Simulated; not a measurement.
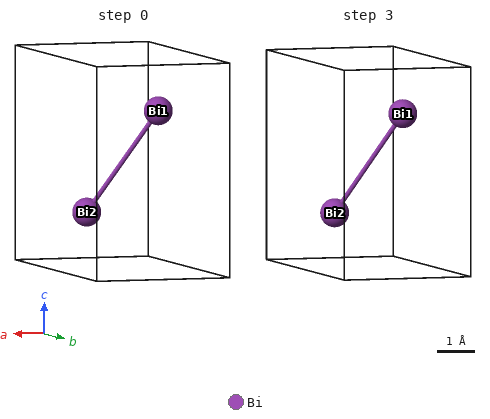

The structure of solid Bi (built on the hcp type) (coarse preliminary run) before (left) and after (right) a relaxation, at one scale.

The picture is a ball-and-stick view of the cell of the calculation, seen from a free direction.

Method: DFT PBE, scalar-relativistic, plane waves, PAW. (plane-wave cutoff 420 eV; k-point mesh 6 × 6 × 4; occupations gaussian; smearing width 0.05 eV; no spin polarisation; cell and atoms relaxed; force threshold 0.03 eV/Å; at most 60 steps)

Q: Describe what moved and what it gained.

A: The atoms keep their places relative to the cell (all moves are under 0.005 Å). The volume changes by −11.3 %, with a = b 3.685 → 3.509 Å (−4.8 %), c 6.019 → 5.883 Å (−2.3 %). Near-neighbour distances that change, for instance: Bi1–Bi1 3.685 → 3.509 Å, Bi1–Bi2 3.685 → 3.572 Å. The space group stays P6_3/mmc (No. 194). Over 2 accepted moves (3 points after the start) the energy falls by 72.7 meV per atom. All forces vanish by symmetry, so only the cell relaxes. The pressure goes from −4.95 to −0.11 GPa. At 1 point the geometry stayed and the basis and grid were re-selected for the new cell (energy shift of 0.8 meV per atom at most each time). The run took of the order of 7 core-seconds on a shared host.
